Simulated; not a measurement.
# MgBe2SeO2: what a guessed cell relaxes into, part 3 of 3

The task: take a trial cell of MgBe2SeO2 to zero force and stress.

DFT PBE, scalar-relativistic, plane waves, PAW. Earlier steps stand in the parts before.

### Step 6. Full relaxation

The end of the coarse run is made exact in the group found at a tolerance of 0.06 Å and reduced to its primitive cell.

input.yaml reads:

```yaml
crystal:
  lattice:
    - [4.1622439856, 0.0, 0.0]
    - [-2.0811219928, 3.6046090283, 0.0]
    - [0.0, 0.0, 4.6272414676]
  atoms:
    - { symbol: Mg, position: [0.0, 0.0, 0.0] }
    - { symbol: Be, position: [0.3333333333, 0.6666666667, 0.5] }
    - { symbol: Be, position: [0.6666666667, 0.3333333333, 0.5] }
    - { symbol: Se, position: [0.0, 0.0, 0.5] }
    - { symbol: O, position: [0.3333333333, 0.6666666667, 0.0], spin: 0.48 }
    - { symbol: O, position: [0.6666666667, 0.3333333333, 0.0], spin: 0.48 }
basis:
  ecutwfc: 420
kpoints:
  mp_grid: { grid: [12, 12, 8] }
hamiltonian:
  xc: pbe
scf:
  occupations: { method: gaussian, width: 0.1 }
output:
  forces: true
  stress: true
  eigenvalues: true
  populations: true
  write_density: true
  write_potential: true
  elf: true
  volumetric_format: npy
magnetization:
  spin_polarized: true
relax:
  adjacent_minimum: "off"
  f_tol: 0.01
  max_steps: 80
  cell: { stress_tol: 0.05 }
```

On the command line:

```bash
> dft run input.yaml --threads 1 --pin off --max-ram 2560MiB --backend cpu --events-out ev --progress --plain --runs-dir out
```

Standard output:

```text
Warning: RAYON_NUM_THREADS=1 ignored (pool sized by the plan → 1); use --threads N
Engine: dft, x86_64-unknown-linux-gnu
Pseudopotentials: kind: paw
Pseudopotential: Mg, paw, valence charge 10, recommended cutoff 420 eV (normal), Mg.paw
Pseudopotential: Be, paw, valence charge 2, recommended cutoff 420 eV (normal), Be.paw
Pseudopotential: Se, paw, valence charge 16, recommended cutoff 420 eV (normal), Se.paw
Pseudopotential: O, paw, valence charge 6, recommended cutoff 420 eV (normal), O.paw
Functional definition: PBE
  parameter kappa = 0.804
  parameter beta = 0.06672455060314922
  exchange = pbe_x(kappa = kappa, mu = beta*pi^2/3)
  correlation = pbe_c(beta = beta)
Crystal: 6 atoms, lattice volume = 69.424 Å³
Basis set: ecut = 420 eV, 1329 PW (Γ), exchange–correlation on 60×60×64 points (8 copies of the dense FFT grid, shifted against one another)
Bands: 28, of which v1, the nominal top of the filled ones, is band 21 counted from 1 (20 counted from 0)
Symmetry: 24 space group operations
Space group: P6/mmm (ITA 191), of the structure as read, at distance tolerance 4.1e-5 Å
Magnetic group: BNS 191.233 (UNI 1463), of the structure as read, at distance tolerance 4.1e-5 Å
k-points: 95 of 1152
Non-local potential: Mg, projectors of the file, l = 0: 3, l = 1: 2, l = 2: 1
Non-local potential: Be, projectors of the file, l = 0: 2, l = 1: 2, l = 2: 1
Non-local potential: Se, projectors of the file, l = 0: 2, l = 1: 2, l = 2: 3, l = 3: 1
Non-local potential: O, projectors of the file, l = 0: 2, l = 1: 2, l = 2: 1
PAW form: soft (Blöchl's): semilocal exchange-correlation on the pseudo side does not see the compensation charge
PAW one-centre angular grid: Mg, 110 points (default); XC on 64 Gauss nodes
PAW one-centre angular grid: Be, 110 points (default); XC on 64 Gauss nodes
PAW one-centre angular grid: Se, 590 points (default); XC on 64 Gauss nodes
PAW one-centre angular grid: O, 110 points (default); XC on 64 Gauss nodes
Initial density: superposition of atomic densities (chi_scale 0.1, normalization cell, long waves kept (reshape's long-wave potential 0.11 eV rms))
Starting moments: Σ|m| = 0.96 μB on 2 of 6 sites
Initial wavefunctions: pseudopotential atomic-orbital guess
Functional: x = pbe(κ = 0.804, μ = 0.2195149727645171), c = pbe(β = 0.06672455060314922)
SCF iter   1: F=—  HF=-8711.466241 eV  |F-HF|=—  |Δ(HF+E_count)|=         —  Δρ=7.31e-2 (↑7.31e-2 ↓5.71e-2)  dr2=1.67e1  dr2_m=5.84e-2  M=0.521 μB ∫|m|=0.605 μB  β_m=0.30  ethr=3.10e-3  ⟨swp⟩=6.3  Hψ=25166  notcnv=0
preconditioner: auto → Kerker (q_TF=auto, 2.509 Å⁻¹)  [metal: Δε(μ)=0.005 eV  Ē_g=10.666 eV  σ=0.100 eV  W_gap=0.03  n_scr=20 (ndim 8)  ℏωp=21.8 eV  f_vac=0.000  D(μ)=3.55/eV (n_scr^D=28)]
spin=Collinear: Kerker preconditioning applied to the charge; magnetization (m = ρ↑ − ρ↓) channel mixes plain (no charge-response kernel on spin).
SCF iter   2: F=—  HF=-8709.673979 eV  |F-HF|=—  |Δ(HF+E_count)|=    1.79e0  Δρ=2.28e-2 (↑2.28e-2 ↓1.93e-2)  dr2=1.14e0  dr2_m=1.89e-2  M=0.675 μB ∫|m|=0.768 μB  β_m=0.30  ethr=3.10e-3  ⟨swp⟩=2.7  Hψ=10424  notcnv=0  defer=253
SCF iter   3: F=—  HF=-8709.564181 eV  |F-HF|=—  |Δ(HF+E_count)|=   1.10e-1  Δρ=1.54e-2 (↑1.54e-2 ↓1.33e-2)  dr2=6.22e-1  dr2_m=9.93e-3  M=0.682 μB ∫|m|=0.757 μB  β_m=0.30  ethr=2.71e-3  ⟨swp⟩=2.0  Hψ=7758  notcnv=0  defer=274
SCF iter   4: F=—  HF=-8709.410510 eV  |F-HF|=—  |Δ(HF+E_count)|=   1.54e-1  Δρ=5.23e-3 (↑4.77e-3 ↓5.23e-3)  dr2=2.79e-2  dr2_m=6.09e-3  M=0.699 μB ∫|m|=0.764 μB  β_m=1.00  ethr=1.48e-3  ⟨swp⟩=3.0  Hψ=9871  notcnv=0  defer=278
SCF iter   5: F=—  HF=-8709.405121 eV  |F-HF|=—  |Δ(HF+E_count)|=   5.39e-3  Δρ=2.94e-3 (↑2.52e-3 ↓2.94e-3)  dr2=1.11e-2  dr2_m=4.33e-4  M=0.717 μB ∫|m|=0.777 μB  β_m=1.00  ethr=6.64e-5  ⟨swp⟩=2.1  Hψ=11791  notcnv=0  defer=269
SCF iter   6: F=—  HF=-8709.407364 eV  |F-HF|=—  |Δ(HF+E_count)|=   2.24e-3  Δρ=1.10e-3 (↑1.10e-3 ↓9.84e-4)  dr2=1.00e-3  dr2_m=2.62e-4  M=0.742 μB ∫|m|=0.798 μB  β_m=1.00  ethr=2.65e-5  ⟨swp⟩=2.0  Hψ=10044  notcnv=0  defer=269
SCF iter   7: F=—  HF=-8709.406941 eV  |F-HF|=—  |Δ(HF+E_count)|=   4.22e-4  Δρ=5.88e-4 (↑5.88e-4 ↓5.53e-4)  dr2=2.58e-4  dr2_m=1.16e-4  M=0.760 μB ∫|m|=0.814 μB  β_m=1.00  ethr=2.39e-6  ⟨swp⟩=2.0  Hψ=8783  notcnv=0  defer=269
SCF iter   8: F=—  HF=-8709.407513 eV  |F-HF|=—  |Δ(HF+E_count)|=   5.71e-4  Δρ=4.36e-4 (↑4.36e-4 ↓3.75e-4)  dr2=7.61e-5  dr2_m=6.75e-5  M=0.774 μB ∫|m|=0.827 μB  β_m=1.00  ethr=6.15e-7  ⟨swp⟩=2.0  Hψ=9061  notcnv=0  defer=269
SCF iter   9: F=—  HF=-8709.407753 eV  |F-HF|=—  |Δ(HF+E_count)|=   2.40e-4  Δρ=2.78e-4 (↑2.78e-4 ↓2.43e-4)  dr2=1.48e-5  dr2_m=3.94e-5  M=0.784 μB ∫|m|=0.837 μB  β_m=1.00  ethr=1.81e-7  ⟨swp⟩=2.0  Hψ=9103  notcnv=0  defer=269
SCF iter  10: F=—  HF=-8709.407974 eV  |F-HF|=—  |Δ(HF+E_count)|=   2.22e-4  Δρ=2.10e-4 (↑1.80e-4 ↓2.10e-4)  dr2=2.57e-6  dr2_m=2.37e-5  M=0.792 μB ∫|m|=0.845 μB  β_m=0.30  ethr=3.51e-8  ⟨swp⟩=2.0  Hψ=9100  notcnv=0  defer=269
Mixer restart at iter 10: flushing history
spin-set hold released at iteration 10 (site moments contracting): the magnetisation degrees of freedom join the quasi-Newton model from the next iteration; the mixer history was flushed
SCF iter  11: F=—  HF=-8709.408152 eV  |F-HF|=—  |Δ(HF+E_count)|=   1.78e-4  Δρ=2.45e-4 (↑2.45e-4 ↓2.26e-4)  dr2=4.32e-6  dr2_m=3.50e-5  M=0.795 μB ∫|m|=0.848 μB  β_m=0.52  ethr=6.12e-9  ⟨swp⟩=2.0  Hψ=7389  notcnv=0  defer=269
SCF iter  12: F=—  HF=-8709.408391 eV  |F-HF|=—  |Δ(HF+E_count)|=   2.40e-4  Δρ=3.18e-4 (↑1.34e-4 ↓3.18e-4)  dr2=3.49e-5  dr2_m=3.13e-5  M=0.806 μB ∫|m|=0.860 μB  β_m=0.75  ethr=6.12e-9  ⟨swp⟩=2.9  Hψ=8194  notcnv=0  defer=269
SCF iter  13: F=—  HF=-8709.408426 eV  |F-HF|=—  |Δ(HF+E_count)|=   3.47e-5  Δρ=3.52e-4 (↑3.52e-4 ↓7.24e-5)  dr2=8.69e-5  dr2_m=2.62e-5  M=0.814 μB ∫|m|=0.869 μB  β_m=0.75  ethr=6.12e-9  ⟨swp⟩=2.5  Hψ=9628  notcnv=0  defer=269
SCF iter  14: F=—  HF=-8709.408437 eV  |F-HF|=—  |Δ(HF+E_count)|=   1.06e-5  Δρ=2.55e-5 (↑2.17e-5 ↓2.55e-5)  dr2=2.07e-7  dr2_m=3.26e-7  M=0.822 μB ∫|m|=0.879 μB  β_m=0.72  ethr=6.12e-9  ⟨swp⟩=2.8  Hψ=9293  notcnv=0  defer=269
SCF iter  15: F=—  HF=-8709.408437 eV  |F-HF|=—  |Δ(HF+E_count)|=   1.26e-7  Δρ=1.13e-5 (↑1.11e-5 ↓1.13e-5)  dr2=6.03e-8  dr2_m=7.52e-8  M=0.823 μB ∫|m|=0.880 μB  β_m=0.73  ethr=2.38e-10  ⟨swp⟩=13.1  Hψ=39744  notcnv=0
SCF iter  16: F=—  HF=-8709.408437 eV  |F-HF|=—  |Δ(HF+E_count)|=   4.98e-8  Δρ=6.29e-6 (↑6.29e-6 ↓5.81e-6)  dr2=2.30e-8  dr2_m=2.12e-8  M=0.823 μB ∫|m|=0.880 μB  β_m=0.87  ethr=1.44e-10  ⟨swp⟩=7.0  Hψ=29756  notcnv=0
SCF iter  17: F=—  HF=-8709.408437 eV  |F-HF|=—  |Δ(HF+E_count)|=   3.59e-8  Δρ=1.84e-6 (↑1.84e-6 ↓1.14e-6)  dr2=2.65e-9  dr2_m=1.23e-9  M=0.823 μB ∫|m|=0.880 μB  β_m=0.93  ethr=5.46e-11  ⟨swp⟩=7.1  Hψ=26045  notcnv=0
SCF iter  18: F=-8709.408437 eV  HF=-8709.408437 eV  |F-HF|=9.51e-10  |Δ(HF+E_count)|=   7.12e-9  Δρ=7.78e-7 (↑7.78e-7 ↓7.52e-7)  dr2=3.76e-11  dr2_m=3.67e-10  M=0.823 μB ∫|m|=0.880 μB  ethr=6.32e-12  ⟨swp⟩=6.8  Hψ=26959  notcnv=0
SCF 1 converged in 18 iterations: F = -8709.408437 eV  dr2 = 3.76e-11
relax step   1: F+E_penalty+E_count = -8709.40843693 eV  Δ(F+E_penalty+E_count) = +0.000e0 eV  max|allowed force component| = 1.604e-16 eV/Å  Δτ_max = 0.0000 Å  P = +0.174 GPa  Ω = 69.424 Å³  (18 SCF iters, dr2 threshold 1.00e-7 eV, accepted)
[... 18 lines left out ...]
relax step   2: F+E_penalty+E_count = -8709.40914541 eV  Δ(F+E_penalty+E_count) = -7.085e-4 eV  max|allowed force component| = 2.005e-16 eV/Å  Δτ_max = 0.0000 Å  P = +0.040 GPa  Ω = 69.544 Å³  energy of the carried Pulay correction = -3.011e-4 eV  (8 SCF iters, dr2 threshold 6.00e-7 eV, accepted)
[... 16 lines left out ...]
relax step   3: F+E_penalty+E_count = -8709.41009898 eV  Δ(F+E_penalty+E_count) = -9.536e-4 eV  max|allowed force component| = 4.934e-17 eV/Å  Δτ_max = 0.0000 Å  P = +0.373 GPa  Ω = 69.405 Å³  energy of the carried Pulay correction = -3.105e-5 eV  (9 SCF iters, dr2 threshold 6.00e-7 eV, accepted)
[... 13 lines left out ...]
relax step   4: F+E_penalty+E_count = -8709.40972736 eV  Δ(F+E_penalty+E_count) = +3.716e-4 eV  max|allowed force component| = 8.635e-17 eV/Å  Δτ_max = 0.0000 Å  P = -0.103 GPa  Ω = 69.726 Å³  energy of the carried Pulay correction = -7.747e-4 eV  (6 SCF iters, dr2 threshold 6.00e-7 eV, accepted)
[... 12 lines left out ...]
relax step   5: F+E_penalty+E_count = -8709.40993558 eV  Δ(F+E_penalty+E_count) = -2.082e-4 eV  max|allowed force component| = 2.899e-16 eV/Å  Δτ_max = 0.0000 Å  P = -0.000 GPa  Ω = 69.649 Å³  energy of the carried Pulay correction = -5.919e-4 eV  (6 SCF iters, dr2 threshold 2.89e-8 eV, accepted)
[... 12 lines left out ...]
relax step   6: F+E_penalty+E_count = -8709.41064164 eV  Δ(F+E_penalty+E_count) = -7.061e-4 eV  max|allowed force component| = 2.868e-16 eV/Å  Δτ_max = 0.0000 Å  P = +0.017 GPa  Ω = 69.649 Å³  stress off target by 3.71e-2 GPa  SCF on the basis re-selected at this cell (its energy is not comparable with the rows above)  (6 SCF iters)
basis re-selected at this cell: Δ(F+E_penalty+E_count) = -7.061e-4 eV, ΔP = +0.017 GPa vs the last step (what re-selecting the basis moved, of the pressure what is left beyond the Pulay correction that the steps carried, after the strain that the cell walked since its last selection, with what the two solves' SCF thresholds leave and, on support functions, any second-order correction that the steps lacked; it is no measure of the basis error at this ecutwfc). This SCF's stress stands 3.71e-2 GPa from its target on what of the cell is left free (relax.cell.stress_tol is 5.00e-2 GPa) and its largest allowed force component is 2.87e-16 eV/Å (relax.f_tol is 1.00e-2 eV/Å): within both
SCF converged after 6 iterations
Magnetization: 0.8267 μB (21.4134 up, 20.5866 down)
Absolute magnetization: 0.8912 μB (∫|ρ↑−ρ↓|, with the PAW one-centre terms)
Spin contamination: 0.0189 ħ² per cell (⟨S²⟩ above its minimum at these occupations)
Per-site moments (μB) at R_I (Å): [(-0.003909979547802035, 0.9483689298166653), (0.011032420111019965, 0.9483689298166653), (0.011032420111020066, 0.9483689298166653), (-0.002719485992645675, 0.9483689298166653), (0.39364520119257523, 0.9483689298166653), (0.39364520119257534, 0.9483689298166653)]
Free energy (F): -8709.410642 eV
Harris-Foulkes:  -8709.410642 eV  (|F-HF|=2.73e-11)
Internal energy: -8709.397789 eV  (E = F + TS)
E sigma→0 (E₀):  -8709.404215 eV
Entropy (-TS):   -0.012853 eV (-2.142 meV/atom)
Fermi energy:    8.428549 eV
--- Per-component energies (eV) ---
  E_band       = -695.110195
  E_kinetic    = 575.875980
  E_local      = -4676.886168  (includes V_loc(G=0)·N_el)
  E_nonlocal   = -395.794821
  E_hartree    = 2021.757305
  E_xc         = -318.448885
  E_vxc        = -363.168221  (∫ρ·V_xc dr)
  E_paw        = -2635.453928  (= ΣΔE_a)
  E_vpaw       = 121.344299  (= ΣTr[D̂ρ^β])
  E_aug_tail   = 0.004028  (compensation charges beyond the density's cutoff)
  E_ewald      = -3280.451299
  E_smearing   = -0.012853  (= −TS)
  E_closure    = 0.000000  (closes the sum)
  Σ components = -8709.410642   (vs F -8709.410642, Δ=0.00e0)
--- Forces (eV/Å), atoms counted from 1 ---
  atom   1  Mg    -0.00000000     0.00000000     0.00000000
  atom   2  Be     0.00000000    -0.00000000     0.00000000
  atom   3  Be     0.00000000     0.00000000     0.00000000
  atom   4  Se     0.00000000     0.00000000     0.00000000
  atom   5  O     -0.00000000    -0.00000000     0.00000000
  atom   6  O      0.00000000     0.00000000     0.00000000
  max |Σ_I F_I| component: 5.55e-17 eV/Å
--- Stress (GPa, compression-positive) ---
        0.037071       0.000000       0.000000
        0.000000       0.037071      -0.000000
        0.000000      -0.000000      -0.024123
  P = ⅓ Tr σ = 0.0167 GPa (0.167 kbar)
--- Band table (eV; the first three rows and the last of 190) ---
  k-point 0 ↑: bands = ["-66.5498", "-40.6242", "-40.6242", "-40.4870", "-40.4870", "-40.4618", "-33.4336", "-33.2453", "-33.2453", "-9.5801", "-7.4243", "-6.6600", "2.0941", "3.6318", "3.6318", "4.6838", "4.6838", "6.4117", "6.5257", "7.0546", "7.5617", "7.5617", "8.4346", "8.4346", "12.7073", "14.1036", "15.0484", "16.2592"]
[... 3 lines left out ...]
--- Relaxed structure (5 steps of the walk, 5 accepted, 1 SCFs on fresh bases) ---
  F+E_penalty+E_count = -8709.41064164 eV   max|allowed force component| = 2.868e-16 eV/Å   (the final SCF, on the basis selected at the relaxed cell)
  cell:  # Å, volume = 69.6486 Å³
    - [4.182145847906517, -2.600583495931585e-34, 0.0]
    - [-2.0910729239532584, 3.621844546618654, 0.0]
    - [0.0, 0.0, 4.598152386989892]
  atoms:
    - { symbol: Mg, position: [1.4546622888692716e-35, -9.943851304233643e-35, 0.0] }
    - { symbol: Be, position: [0.33333333333333337, 0.6666666666666667, 0.5] }
    - { symbol: Be, position: [0.6666666666666665, 0.33333333333333337, 0.5] }
    - { symbol: Se, position: [-1.163217542179471e-34, -2.686324009054164e-34, 0.5] }
    - { symbol: O, position: [0.33333333333333337, 0.6666666666666667, 0.0] }
    - { symbol: O, position: [0.6666666666666665, 0.33333333333333337, 0.0] }
--- Löwdin populations: 6 sites ---
  site symbol       q [e]    m [muB]
     0     Mg      8.4720    -0.0156
     1     Be      0.8025     0.0130
     2     Be      0.8025     0.0130
     3     Se     16.9541    -0.0041
     4      O      6.9738     0.4120
     5      O      6.9738     0.4120
  spilling = 0.024317 (of n_electrons = 42.000000)
```

Wall time 80 s (1 thread of Intel Xeon 6975P-C (Granite Rapids), shared host); peak memory 0.62 GiB.

Relaxation path:

```
step  energy from step 1 (eV/cell)  largest force component (eV/Å)  pressure (GPa)  volume (Å³)
   1                        0.0000                          0.0000            0.17        69.42
   2                       -0.0007                          0.0000            0.04        69.54
   3                       -0.0017                          0.0000            0.37        69.41
   4                       -0.0013                          0.0000           -0.10        69.73
   5                       -0.0015                          0.0000            0.00        69.65
   6                       -0.0022                          0.0000            0.02        69.65
```

Step 1 is the start. Step 6 repeats the geometry before it on a plane-wave basis chosen anew for that cell, so its energy need not be comparable with the rows above.

|  | before | after | change |
| --- | --- | --- | --- |
| a (Å) | 4.162 | 4.182 | +0.5 % |
| b (Å) | 4.162 | 4.182 | +0.5 % |
| c (Å) | 4.627 | 4.598 | -0.6 % |
| volume (Å³/atom) | 11.57 | 11.61 | +0.3 % |
| shortest distance (Å) | 2.314 | 2.299 | -0.6 % |
| space group (0.01 Å) | P6/mmm | P6/mmm | same |

Forces and stress were held to the start's 24 operations: a distortion of lower symmetry was not tested.

Site by site:

| atom | moment in the atom's sphere (μB) | Löwdin electrons |
| --- | --- | --- |
| Mg1 | 0.00 | 8.47 |
| Be2 | 0.01 | 0.80 |
| Be3 | 0.01 | 0.80 |
| Se4 | 0.00 | 16.95 |
| O5 | 0.39 | 6.97 |
| O6 | 0.39 | 6.97 |

The Löwdin counts miss 1.02 of the 42 electrons, which the atomic orbitals do not span, so they are no charges.

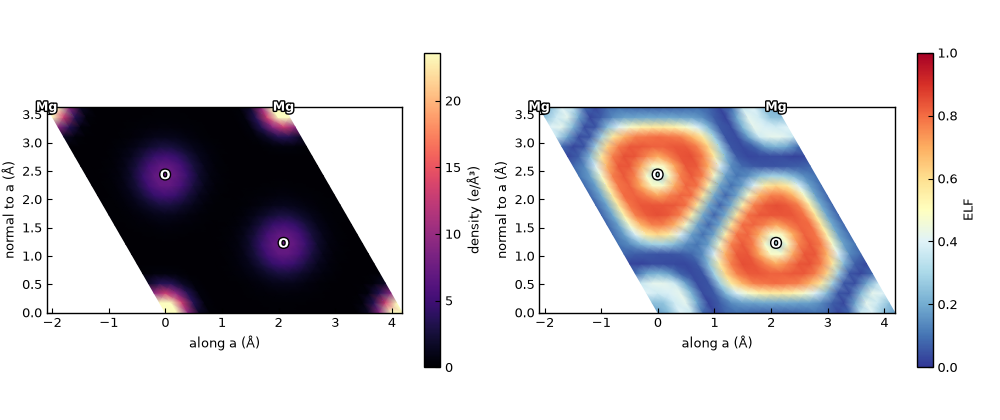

Density (left) and ELF (right) in a lattice plane of the grid's cell (edges 4.18 and 4.18 Å, at 0.000 of the third edge), which holds Mg and O. Only atoms in the plane are labelled; the density scale stops at 23.59 e/Å³. Both are smooth fields of the valence electrons: close to the nuclei they are not physical.

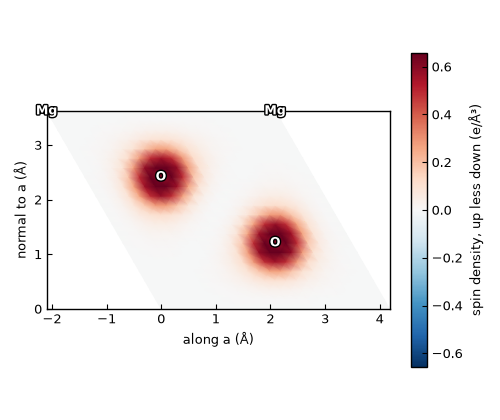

Spin density in a lattice plane of the grid's cell (edges 4.18 and 4.18 Å, at 0.000 of the third edge), which holds Mg and O.

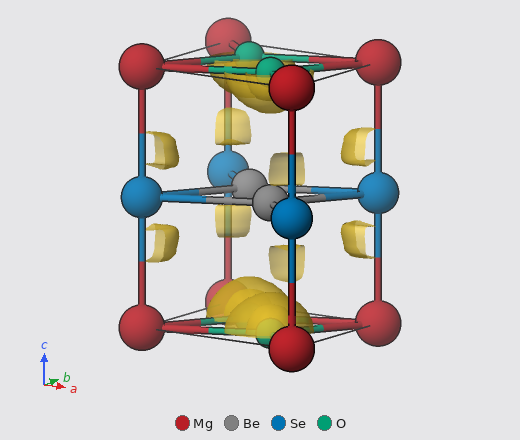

Surface of ELF = 0.79, drawn in one cell.

Outside the cores ELF peaks at 0.90 on the Se–Mg line, 0.9 Å from Se; 0.85 in the shell around O, 0.7 Å from O; 0.63 on the Be–Be line, 1.2 Å from Be.

### Step 7. The same system, input altered

input.yaml reads:

```yaml
crystal:
  lattice:
    - [4.1821458479, 0.0, 0.0]
    - [-2.091072924, 3.6218445466, 0.0]
    - [0.0, 0.0, 4.598152387]
  atoms:
    - { symbol: Mg, position: [0.0, 0.0, 0.0] }
    - { symbol: Be, position: [0.3333333333, 0.6666666667, 0.5] }
    - { symbol: Be, position: [0.6666666667, 0.3333333333, 0.5] }
    - { symbol: Se, position: [0.0, 0.0, 0.5] }
    - { symbol: O, position: [0.3333333333, 0.6666666667, 0.0], spin: 0.48 }
    - { symbol: O, position: [0.6666666667, 0.3333333333, 0.0], spin: 0.48 }
basis:
  ecutwfc: 420
kpoints:
  mp_grid: { grid: [12, 12, 8] }
hamiltonian:
  xc: pbe
  hubbard: { sites: [{ species: O, l: f, u_eff: 4.0 }] }
scf:
  occupations: { method: gaussian, width: 0.1 }
  max_iter: 50
output:
  forces: true
  eigenvalues: true
  stress: true
magnetization:
  spin_polarized: true
```

On the command line:

```bash
> dft run input.yaml --threads 1 --pin off --max-ram 2560MiB --backend cpu --events-out ev --progress --plain --runs-dir out
```

Standard output:

```text
Error: inconsistent input (hamiltonian.hubbard.sites[].l, hamiltonian.hubbard.sites[].shell): the file of O doesn't list 4f, and it can't be added: PBE doesn't bind the shell 4f of the free atom, whose level lies at +1.15 eV. Type an atom or ion with it (hamiltonian.pseudopotentials.projection_atoms), take another file or name another shell
```

Run time: 0.1 s. Hardware: 1 thread of Intel Xeon 6975P-C (Granite Rapids), shared host; peak memory 0.1 GiB.

### Step 8. Reading the log

The run ended at the input check. Its message: «inconsistent input (hamiltonian.hubbard.sites[].l, hamiltonian.hubbard.sites[].shell): the file of O doesn't list 4f, and it can't be added: PBE doesn't bind the shell 4f of the free atom, whose level lies at +1.15 eV ...»

In the input, hamiltonian.hubbard.sites is [{species: O, l: f, u_eff: 4.0}]. The Hubbard term names a species or shell that the system's potentials don't have.

What to do: delete hamiltonian.hubbard.sites.

### Step 9. Outcome

The summary covers parts 1 to 3. Changes of volume or cell count from the first structure of part 1.

```
                                                              quantity                                                                       value
                                symmetry at the end (tolerance 0.05 Å)                                                space group P6/mmm (No. 191)
                                                     conventional cell  a = 4.182 Å, b = 4.182 Å, c = 4.598 Å, α = 90.00°, β = 90.00°, γ = 120.00°
                                                                volume                                                               11.61 Å³/atom
energy over the elements (uncorrected; H, N, O, F and Cl as molecules)                                                               -0.18 eV/atom
                                                       gap on the mesh                                                                none (metal)
                                                          total moment                                                                0.83 μB/cell
```

**Reading.** The space group P6/mmm (No. 191) is kept, and the volume per atom shrinks by 9.3 % from the first guess. It lies below the elements, which doesn't yet make it stable: competing phases were not computed in this session. No finished test with a distortion of lower symmetry is shown, so the end may be a saddle point. Other magnetic orders were not searched.
